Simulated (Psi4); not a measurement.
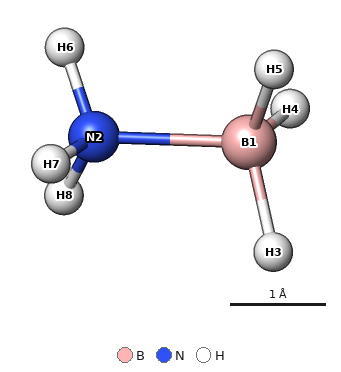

*The structure as given in the input (ball-and-stick view, seen at a tilt; atoms are numbered from 1 in the order of the input).*

Bond lengths as drawn: B–H 1.21 Å, B–N 1.64 Å and H–N 1.01 Å.

# Single-point calculation of BNH₆

BNH₆, SMILES [BH3-][NH3+], computed with DLPNO-CCSD/def2-SVP, RHF (Psi4 1.11).

The geometry comes from this level: PBE0-D4/def2-TZVP.

### Input (input.dat)
```
memory 1600 MB

molecule {
  0 1
  B     -0.191300     0.250800    -0.775400
  N      0.206500    -0.255100     0.731700
  H     -0.078200    -0.728400    -1.481000
  H     -1.332600     0.649700    -0.687200
  H      0.604400     1.126600    -1.038400
  H      0.140800     0.507000     1.398700
  H      1.156600    -0.611300     0.755300
  H     -0.414000    -0.996500     1.040500
  units angstrom
  symmetry c1
}

set reference rhf
set scf_type df
set freeze_core true
set pno_convergence tight
set diis_max_vecs 3

energy_value = energy("dlpno-ccsd/def2-SVP")
```

Machine: 1 thread of Intel Xeon (Granite Rapids), 16 GiB of memory available, shared host.

Launched with:
```bash
psi4 -i input.dat -o output.dat -n 1
```

### The program's output
```
Psi4 1.11 release

   => Loading Basis Set <=

    Name: DEF2-SVP
    Role: ORBITAL
    Keyword: BASIS

         ---------------------------------------------------------
                                   SCF
                              RHF Reference
                        1 Threads,   1525 MiB Core
         ---------------------------------------------------------

  ==> Geometry <==

    Molecular point group: c1
    Full point group: C1

    Geometry (in Angstrom), charge = 0, multiplicity = 1:

       Center              X                  Y                   Z               Mass
    ------------   -----------------  -----------------  -----------------  -----------------
         B           -0.219090593239     0.278629458998    -0.830045068460    11.009305360000
         N            0.178709406761    -0.227270541002     0.677054931540    14.003074004430
         H           -0.105990593239    -0.700570541002    -1.535645068460     1.007825032230
         H           -1.360390593239     0.677529458998    -0.741845068460     1.007825032230
         H            0.576609406761     1.154429458998    -1.093045068460     1.007825032230
         H            0.113009406761     0.534829458998     1.344054931540     1.007825032230
         H            1.128809406761    -0.583470541002     0.700654931540     1.007825032230
         H           -0.441790593239    -0.968670541002     0.985854931540     1.007825032230

  Running in c1 symmetry.

  Rotational constants: A =      2.46006  B =      0.59897  C =      0.59896 [cm^-1]
  Rotational constants: A =  73750.85617  B =  17956.54550  C =  17956.43346 [MHz]
  Nuclear repulsion =   40.754562783001887

  Charge       = 0
  Multiplicity = 1
  Electrons    = 18
  Nalpha       = 9
  Nbeta        = 9

  ==> Algorithm <==

  SCF Algorithm Type is DF.
  DIIS enabled.
  MOM disabled.
  Fractional occupation disabled.
  Guess Type is SAD.
  Energy threshold   = 1.00e-08
  Density threshold  = 1.00e-08
  Integral threshold = 1.00e-12

  ==> Primary Basis <==

  Basis Set: DEF2-SVP
    Blend: DEF2-SVP
    Number of shells: 30
    Number of basis functions: 58
    Number of Cartesian functions: 60
    Spherical Harmonics?: true
    Max angular momentum: 2

   => Loading Basis Set <=

    Name: (DEF2-SVP AUX)
    Role: JKFIT
    Keyword: DF_BASIS_SCF

  ==> Integral Setup <==

  DFHelper Memory: AOs need 0.008 GiB; user supplied 1.118 GiB.
  SCF_SUBTYPE=INCORE selected. In-core MEM_DF algorithm will be used.
  Using in-core AOs.

  ==> MemDFJK: Density-Fitted J/K Matrices <==

    J tasked:                   Yes
    K tasked:                   Yes
    wK tasked:                   No
    Memory [MiB]:              1144
    Algorithm:                 Core
    Schwarz Cutoff:           1E-12
    Mask sparsity (%):       0.0000
    Fitting Condition:        1E-10

   => Auxiliary Basis Set <=

  Basis Set: (DEF2-SVP AUX)
    Blend: DEF2-UNIVERSAL-JKFIT
    Number of shells: 86
    Number of basis functions: 260
    Number of Cartesian functions: 302
    Spherical Harmonics?: true
    Max angular momentum: 4

  Minimum eigenvalue in the overlap matrix is 5.4462142914E-03.
  Reciprocal condition number of the overlap matrix is 9.4216584423E-04.
    Using symmetric orthogonalization.

  ==> Pre-Iterations <==

  SCF Guess: Superposition of Atomic Densities via on-the-fly atomic UHF (no occupation information).

   -------------------------
    Irrep   Nso     Nmo
   -------------------------
     A         58      58
   -------------------------
    Total      58      58
   -------------------------

  ==> Iterations <==

                           Total Energy        Delta E     RMS |[F,P]|

   @DF-RHF iter SAD:   -81.96510290558119   -8.19651e+01   0.00000e+00
   @DF-RHF iter   1:   -82.47820880172196   -5.13106e-01   5.93289e-03 DIIS/ADIIS
   @DF-RHF iter   2:   -82.55074600612033   -7.25372e-02   2.11907e-03 DIIS/ADIIS
   @DF-RHF iter   3:   -82.55869252071378   -7.94651e-03   5.82785e-04 DIIS/ADIIS
   @DF-RHF iter   4:   -82.55962590571134   -9.33385e-04   1.75028e-04 DIIS/ADIIS
   @DF-RHF iter   5:   -82.55968947661766   -6.35709e-05   4.46800e-05 DIIS
   @DF-RHF iter   6:   -82.55969608135538   -6.60474e-06   1.22747e-05 DIIS
   @DF-RHF iter   7:   -82.55969652786536   -4.46510e-07   4.94757e-06 DIIS
   @DF-RHF iter   8:   -82.55969658439339   -5.65280e-08   2.10536e-06 DIIS
   @DF-RHF iter   9:   -82.55969659456058   -1.01672e-08   5.47356e-07 DIIS
   @DF-RHF iter  10:   -82.55969659544751   -8.86928e-10   1.42419e-07 DIIS
   @DF-RHF iter  11:   -82.55969659551138   -6.38778e-11   4.99197e-08 DIIS
   @DF-RHF iter  12:   -82.55969659551735   -5.96856e-12   2.19477e-08 DIIS
   @DF-RHF iter  13:   -82.55969659551832   -9.66338e-13   7.61710e-09 DIIS
  Energy and wave function converged.

  ==> Post-Iterations <==

    Orbital Energies [Eh]
    ---------------------

    Doubly Occupied:

       1A    -15.648843     2A     -7.531599     3A     -1.238387
       4A     -0.730662     5A     -0.730624     6A     -0.708963
       7A     -0.510205     8A     -0.409748     9A     -0.409729

    Virtual:

      10A      0.132153    11A      0.214491    12A      0.214499
      13A      0.290405    14A      0.310340    15A      0.310350
      16A      0.380849    17A      0.449562    18A      0.476525
      19A      0.476537    20A      0.603346    21A      0.683632
      22A      0.683679    23A      0.821750    24A      0.924055
      25A      0.924087    26A      0.996387    27A      1.014480
      28A      1.014482    29A      1.108162    30A      1.215201
      31A      1.215226    32A      1.386483    33A      1.541178
      34A      1.541197    35A      1.721397    36A      1.721413
      37A      1.761076    38A      1.788714    39A      1.794421
      40A      2.068723    41A      2.068755    42A      2.129923
      43A      2.201360    44A      2.201375    45A      2.326256
      46A      2.326325    47A      2.373851    48A      2.523787
      49A      2.523821    50A      2.725639    51A      2.852504
      52A      2.921944    53A      2.922014    54A      3.111477
      55A      3.111509    56A      3.297327    57A      3.643040
      58A      3.643073

    Final Occupation by Irrep:
              A
    DOCC [     9 ]
    NA   [     9 ]
    NB   [     9 ]

  @DF-RHF Final Energy:   -82.55969659551832

   => Energetics <=

    Nuclear Repulsion Energy =             40.7545627830018873
    One-Electron Energy =                -190.7910007313800804
    Two-Electron Energy =                  67.4767413528598752
    Total Energy =                        -82.5596965955183180

Computation Completed

Properties will be evaluated at   0.000000,   0.000000,   0.000000 [a0]

Properties computed using the SCF density matrix

 Multipole Moments:

 ------------------------------------------------------------------------------------
     Multipole            Electronic (a.u.)      Nuclear  (a.u.)        Total (a.u.)
 ------------------------------------------------------------------------------------

 L = 1.  Multiply by 2.5417464519 to convert [e a0] to [Debye]
 Dipole X            :          0.4248455            0.1242860            0.5491315
 Dipole Y            :         -0.5400932           -0.1581129           -0.6982061
 Dipole Z            :          1.6091499            0.4708985            2.0800484
 Magnitude           :                                                    2.2617778

 ------------------------------------------------------------------------------------

	total time  =          0 seconds =       0.00 minutes

  //>>>>>>>>>>>>>>>>>>>>>>>>>>>>>>>>>>>//
  //             DLPNO-CCSD            //
  //<<<<<<<<<<<<<<<<<<<<<<<<<<<<<<<<<<<//

   => Loading Basis Set <=

    Name: (DEF2-SVP AUX)
    Role: RIFIT
    Keyword: DF_BASIS_CC

   --------------------------------------------
                    DLPNO-CCSD
   --------------------------------------------

  DLPNO convergence set to TIGHT.

  Detailed DLPNO thresholds and cutoffs:
    T_CUT_PNO        = 1.0000e-07
    T_DIAG_SCALE     = 3.0000e-02
    T_CORE_SCALE     = 1.0000e-02
    T_CUT_TRACE      = 9.9900e-01
    T_CUT_ENERGY     = 9.9700e-01
    T_CUT_PAIRS      = 1.0000e-05
    T_CUT_PAIRS_MP2  = 1.0000e-06
    T_CUT_PRE        = 1.0000e-07
    T_CUT_DO_PRE     = 3.0000e-02
    T_CUT_MKN        = 1.0000e-03
    T_CUT_PNO_MP2    = 1.0000e-09
    T_CUT_TRACE_MP2  = 9.9990e-01
    T_CUT_ENERGY_MP2 = 9.9900e-01
    T_CUT_DO         = 5.0000e-03
    T_CUT_DO_IJ      = 1.0000e-05
    T_CUT_DO_UV      = 1.0000e-05
    T_CUT_CLMO       = 1.0000e-04
    T_CUT_CPAO       = 1.0000e-04
    S_CUT            = 1.0000e-08
    F_CUT            = 1.0000e-05
    INTS_TOL (AO)    = 1.0000e-10
    MIN_PNOS         =      5

  ==> Basis Set Information <==

   ----------------------------------------------
      NBF   NFRZC   NACT   NDOCC   NVIR   NAUX
   ----------------------------------------------
       58      2      7       9      49    180
   ----------------------------------------------

  ==> Boys Localizer <==

    Convergence =   1.000E-12
    Maxiter     =        1000

    Iteration                   Metric       Residual
    @Boys    0   1.7902917177121822E+01              -
    @Boys    1   3.6030897311559002E+01   1.012571E+00
    @Boys    2   3.6512387596240799E+01   1.336326E-02
    @Boys    3   3.6536412957792386E+01   6.580058E-04
    @Boys    4   3.6536521545028286E+01   2.972028E-06
    @Boys    5   3.6536525771468746E+01   1.156771E-07
    @Boys    6   3.6536525878551117E+01   2.930831E-09
    @Boys    7   3.6536525881786275E+01   8.854585E-11
    @Boys    8   3.6536525881839282E+01   1.450781E-12
    @Boys    9   3.6536525881840895E+01   4.414574E-14

    Boys Localizer converged.

  ==> Crude Prescreening (Determines Semicanonical-MP2 Pairs) <==

    T_CUT_MKN set to 1.000e-01
    T_CUT_DO  set to 1.000e-02

  ==> Forming Local MO Domains <==

    Auxiliary BFs per Local MO:
      Average =   66 AUX BFs (2 atoms)
      Min     =   62 AUX BFs (2 atoms)
      Max     =   96 AUX BFs (2 atoms)

    Projected AOs per Local MO:
      Average =   58 PAOs (8 atoms)
      Min     =   58 PAOs (8 atoms)
      Max     =   58 PAOs (8 atoms)

    Local MOs per Local MO:
      Average =    7 LMOs
      Min     =    7 LMOs
      Max     =    7 LMOs

    Screened 0 of 49 LMO pairs (0.00 %)
             0 pairs met overlap criteria
             7 pairs met energy criteria

    Screened LMO pair energy =  0.000000000000

  ==> Merging LMO Domains into LMO Pair Domains <==

    Auxiliary BFs per Local MO pair:
      Average =  100 AUX BFs (3 atoms)
      Min     =   62 AUX BFs (2 atoms)
      Max     =  124 AUX BFs (4 atoms)

    Local MOs per Local MO pair:
      Average =    7 LMOs
      Min     =    7 LMOs
      Max     =    7 LMOs

    Projected AOs per Local MO pair:
      Average =   58 PAOs (8 atoms)
      Min     =   58 PAOs (8 atoms)
      Max     =   58 PAOs (8 atoms)

  ==> Transforming 3-Index Integrals to LMO/PAO basis <==

  ==> Initial semi-canonical MP2 prescreening of pairs <==

  ==> Semi-Canonical MP2 Pair Prescreening <==

    Eliminated Pairs (SC-LMP2)         = 0
    Surviving Pairs                    = 49
    Surviving Pairs / Non-dipole Pairs = (100.00 %)
    Eliminated Pair dE                 = 0.000000000000

  ==> Refined Prescreening (Determines Strong and Weak Pairs) <==

    T_CUT_MKN reset to 1.000e-03
    T_CUT_DO  reset to 5.000e-03

  ==> Forming Local MO Domains <==

    Auxiliary BFs per Local MO:
      Average =  156 AUX BFs (6 atoms)
      Min     =  138 AUX BFs (5 atoms)
      Max     =  180 AUX BFs (8 atoms)

    Projected AOs per Local MO:
      Average =   58 PAOs (8 atoms)
      Min     =   58 PAOs (8 atoms)
      Max     =   58 PAOs (8 atoms)

    Local MOs per Local MO:
      Average =    7 LMOs
      Min     =    7 LMOs
      Max     =    7 LMOs

  ==> Merging LMO Domains into LMO Pair Domains <==

    Auxiliary BFs per Local MO pair:
      Average =  170 AUX BFs (7 atoms)
      Min     =  138 AUX BFs (5 atoms)
      Max     =  180 AUX BFs (8 atoms)

    Local MOs per Local MO pair:
      Average =    7 LMOs
      Min     =    7 LMOs
      Max     =    7 LMOs

    Projected AOs per Local MO pair:
      Average =   58 PAOs (8 atoms)
      Min     =   58 PAOs (8 atoms)
      Max     =   58 PAOs (8 atoms)

    Coefficient sparsity in AO -> LMO transform:   0.00 %
    Coefficient sparsity in AO -> PAO transform:   0.00 %
    Coefficient sparsity in combined transforms:   0.00 %

    Storing transformed LMO/LMO, LMO/PAO, and PAO/PAO integrals in sparse format.
    Required memory: 0.005 GiB (0.00 % reduction from dense format)

  ==> Transforming 3-Index Integrals to LMO/PAO basis <==

  ==> Determining Strong and Weak Pairs (Refined Prescreening Step) <==

  ==> Forming Pair Natural Orbitals (for LMP2) <==

    Natural Orbitals per Local MO pair:
      Avg:  43 NOs
      Min:  38 NOs
      Max:  49 NOs

      Avg Occ Number Tol: 1.259e-09
      Min Occ Number Tol: 3.462e-11
      Max Occ Number Tol: 1.900e-09

      Avg Trace Sum: 0.999996
      Min Trace Sum: 0.999988
      Max Trace Sum: 1.000000

      Avg Energy Ratio: 0.999986
      Min Energy Ratio: 0.999958
      Max Energy Ratio: 1.000000

    PNO truncation energy = -0.000000470431

  ==> PNO-LMP2 Memory Estimate <==

    (q | i a) [AUX, LMO, PAO]  :    0.001 [GB]
    X^{PNO}_{u_{ij} a_{ij}}    :    0.001 [GB]
    (i a_{ij} | j b_{ij})      :    0.001 [GB]
    T_{ij}^{a_{ij} b_{ij}}     :    0.001 [GB]
    U_{ij}^{a_{ij} b_{ij}}     :    0.001 [GB]
    PNO overlaps               :    0.005 [GB]
    Total Memory Required      :    0.009 [GB]
    Total Memory Given         :    1.600 [GB]

  ==> Iterative Local MP2 with Pair Natural Orbitals (PNOs) <==

    E_CONVERGENCE = 1.00e-08
    R_CONVERGENCE = 1.00e-08

                         Corr. Energy    Delta E     Max R     Time (s)
  @PNO-LMP2 iter   1:  -0.295678123498 -2.957e-01  4.809e-04        0
  @PNO-LMP2 iter   2:  -0.297716904062 -2.039e-03  9.666e-05        0
  @PNO-LMP2 iter   3:  -0.297826613968 -1.097e-04  1.668e-05        0
  @PNO-LMP2 iter   4:  -0.297829684341 -3.070e-06  2.685e-06        0
  @PNO-LMP2 iter   5:  -0.297834711900 -5.028e-06  4.629e-07        0
  @PNO-LMP2 iter   6:  -0.297835143688 -4.318e-07  7.211e-08        0
  @PNO-LMP2 iter   7:  -0.297835293990 -1.503e-07  1.692e-08        0
  @PNO-LMP2 iter   8:  -0.297835307582 -1.359e-08  3.073e-09        0
  @PNO-LMP2 iter   9:  -0.297835311028 -3.446e-09  1.048e-09        0

  ==> Final Strong and Weak Pairs <==

    Weak Pairs                      = 0
    Strong Pairs                    = 49
    Strong Pairs / Total Pairs      = (100.00 %)

  Total DLPNO-MP2 Correlation Energy:  -0.297835781459
    MP2 Correlation Energy:            -0.297835311028
    Semicanonical MP2 Correction:       0.000000000000
    Dipole Correction:                  0.000000000000
    PNO Truncation Correction:         -0.000000470431

  @Total DLPNO-MP2 Energy: -82.857532376978

   * WARNING: This answer will likely vary from one obtained by a energy('dlpno-mp2') call
                due to lack of a semi-canonical MP2 prescreening step in DLPNO-MP2, as well
                as slightly tighter cutoffs utilized to increase accuracy in the context of CC!!!

    Auxiliary BFs per Local MO:
      Average =  156 AUX BFs (6 atoms)
      Min     =  138 AUX BFs (5 atoms)
      Max     =  180 AUX BFs (8 atoms)

    Projected AOs per Local MO:
      Average =   58 PAOs (8 atoms)
      Min     =   58 PAOs (8 atoms)
      Max     =   58 PAOs (8 atoms)

    Local MOs per Local MO:
      Average =    7 LMOs
      Min     =    7 LMOs
      Max     =    7 LMOs

  ==> Merging LMO Domains into LMO Pair Domains <==

    Auxiliary BFs per Local MO pair:
      Average =  170 AUX BFs (7 atoms)
      Min     =  138 AUX BFs (5 atoms)
      Max     =  180 AUX BFs (8 atoms)

    Local MOs per Local MO pair:
      Average =    7 LMOs
      Min     =    7 LMOs
      Max     =    7 LMOs

    Projected AOs per Local MO pair:
      Average =   58 PAOs (8 atoms)
      Min     =   58 PAOs (8 atoms)
      Max     =   58 PAOs (8 atoms)

  ==> Forming Pair Natural Orbitals (for LCCSD) <==

    Natural Orbitals per Local MO pair:
      Avg:  29 NOs
      Min:  26 NOs
      Max:  46 NOs

      Avg Occ Number Tol: 9.060e-08
      Min Occ Number Tol: 3.002e-09
      Max Occ Number Tol: 1.651e-07

      Avg Trace Sum: 0.999597
      Min Trace Sum: 0.999069
      Max Trace Sum: 0.999999

      Avg Energy Ratio: 0.998923
      Min Energy Ratio: 0.997343
      Max Energy Ratio: 0.999999

    LMP2 Weak Pair energy = 0.000000000000
    PNO truncation energy = -0.000047809848

  ==> Transforming 3-Index Integrals to LMO/LMO basis <==

  ==> Transforming 3-Index Integrals to PAO/PAO basis <==

    * PAO/PAO Integral Memory After Screening: 0.002 [GiB]

  ==> DLPNO-CCSD Memory Requirements <==

    *** Common Quantities ***
    (q | i j) [AUX, LMO]          :    0.000 [GB]
    (q | i a) [AUX, LMO, PAO]     :    0.001 [GB]
    (q | a b) [AUX, PAO]          :    0.002 [GB]
    (k_{ij}, l_{ij})-like         :    0.000 [GB]
    (k_{ij}, c_{ij})-like         :    0.000 [GB]
    (a_{ij}, b_{ij})-like         :    0.002 [GB]
    (a_{ij}, c_{kj})-like         :    0.005 [GB]
    (i a_{ij} | b_{ij}, c_{ij})   :    0.010 [GB]
    (Q_{ij} | k_{ij} i)           :    0.001 [GB]
    (Q_{ij} | a_{ij} i)           :    0.004 [GB]
    (Q_{ij} | m_{ij} a_{ij})      :    0.008 [GB]
    (Q_{ij} | a_{ij} b_{ij})      :    0.035 [GB]

    *** Maximum ERI buffer space of 0.008 [GB] per pair, over 1 threads...

    Buffer Space for ERIs         :    0.008 [GB]
    Total Memory Required (ERIs)  :    0.077 [GB]

    *** Quantities for LCCSD Iterations ***
    PNO overlaps                  :    0.006 [GB]

    *** Maximum CCSD buffer space of 0.007 [GB] per pair, over 1 threads...

    Buffer Space for Iterations   :    0.007 [GB]
    Total Memory Required (LCCSD) :    0.082 [GB]

    Total Memory Given            :    1.600 [GB]

    Using high memory PNO overlap algorithm...

    Storing (Q_{ij}|m_{ij} a_{ij}) integrals in RAM...

    Storing (Q_{ij}|a_{ij} b_{ij}) integrals in RAM...

    Computing integrals in the PNO basis from PAO integrals...

    Integral Computation Complete!!! Time Elapsed:    0 seconds

  ==> Local CCSD <==

    E_CONVERGENCE = 1.00e-06
    R_CONVERGENCE = 1.00e-06

                      Corr. Energy    Delta E     Max R1     Max R2     Time (s)
  @LCCSD iter   1:  -0.323367092360 -3.234e-01  2.889e-03  1.566e-03        0
  @LCCSD iter   2:  -0.332304301681 -8.937e-03  5.815e-04  4.363e-04        0
  @LCCSD iter   3:  -0.333391748041 -1.087e-03  2.216e-04  1.013e-04        0
  @LCCSD iter   4:  -0.333658532504 -2.668e-04  6.211e-05  2.549e-05        1
  @LCCSD iter   5:  -0.333675563890 -1.703e-05  3.438e-05  7.949e-06        0
  @LCCSD iter   6:  -0.333674086203  1.478e-06  7.095e-06  2.587e-06        0
  @LCCSD iter   7:  -0.333667853907  6.232e-06  2.536e-06  1.047e-06        0
  @LCCSD iter   8:  -0.333665048491  2.805e-06  8.957e-07  3.735e-07        0
  @LCCSD iter   9:  -0.333663854382  1.194e-06  3.933e-07  1.561e-07        0
  @LCCSD iter  10:  -0.333663524796  3.296e-07  1.904e-07  5.121e-08        0

  T1 Diagnostic: 0.00720536

  Total DLPNO-CCSD Correlation Energy:  -0.333711334644
    CCSD Correlation Energy:            -0.333663524796
    Weak Pair Contribution:              0.000000000000
    Semicanonical MP2 Correction:        0.000000000000
    Dipole Pair Correction:              0.000000000000
    PNO Truncation Correction:          -0.000047809848

  @Total DLPNO-CCSD Energy: -82.893407930162
    *** Wow, that was fast! A thousand hallelujahs!!!

	total time  =          2 seconds =       0.03 minutes

    Psi4 run time: 0:00:02.57
```

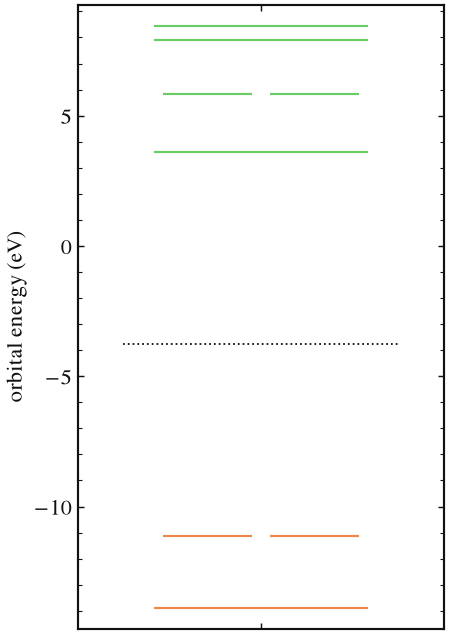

*Orbital energies near the frontier (SCF reference); the dotted line parts filled from empty levels, and levels within 0.02 eV of each other stand side by side.*

Highest filled −11.15 eV, lowest empty 3.60 eV, 14.75 eV apart.

### Key numbers

```tsv
quantity	value
outcome	converged
total energy	−82.893408 hartree
SCF energy	−82.559697 hartree
MP2 energy	−82.857532 hartree
CCSD energy	−82.893408 hartree
correlation energy	−0.333711 hartree
basis functions	58
T1 diagnostic	0.007
HOMO of the SCF reference	−11.15 eV
LUMO of the SCF reference	3.60 eV
wall time	3.6 s
peak memory	0.27 GiB
```

### Notes

Settings chosen away from the usual ones: diis_max_vecs set to 3.
